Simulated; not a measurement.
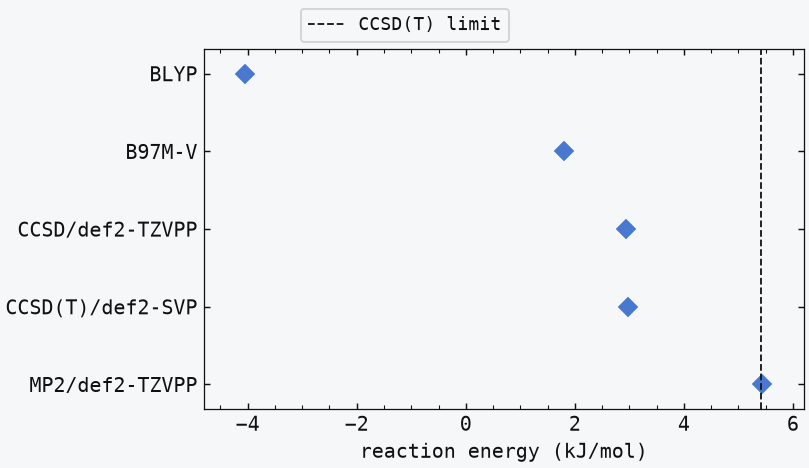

Electronic reaction energy of AlSi₂NH₇Cl ([SiH3][N]([SiH3])[AlH][Cl]) + AlNH₃Cl ([NH2][AlH][Cl]) → AlSiNH₅Cl ([SiH3][NH][AlH][Cl]) + AlSiNH₅Cl ([SiH3][NH][AlH][Cl]) (SMILES in brackets) at several levels (functionals in def2-TZVPP unless a basis is named), isolated molecules at PBE0-D4 triple-zeta geometries, minima by their frequencies, no zero-point or thermal terms. The line is frozen-core CCSD(T) at the basis limit (MP2 extrapolated from triple and quadruple zeta, plus CCSD(T) less MP2 in a smaller set). No dispersion term is added to BLYP. The distance of CCSD/def2-TZVPP, CCSD(T)/def2-SVP and MP2/def2-TZVPP to the limit includes basis error.

Q: What range do the values span, the line included?

A: From −4.0 kJ/mol (BLYP) to 5.4 kJ/mol (MP2/def2-TZVPP).

Q: Which level comes closest to the line (CCSD(T) limit), and which misses most?

A: Closest MP2/def2-TZVPP (5.4 kJ/mol), against 5.4 kJ/mol; farthest BLYP (−4.0 kJ/mol).

Known limits of this run: one conformer of each flexible molecule.
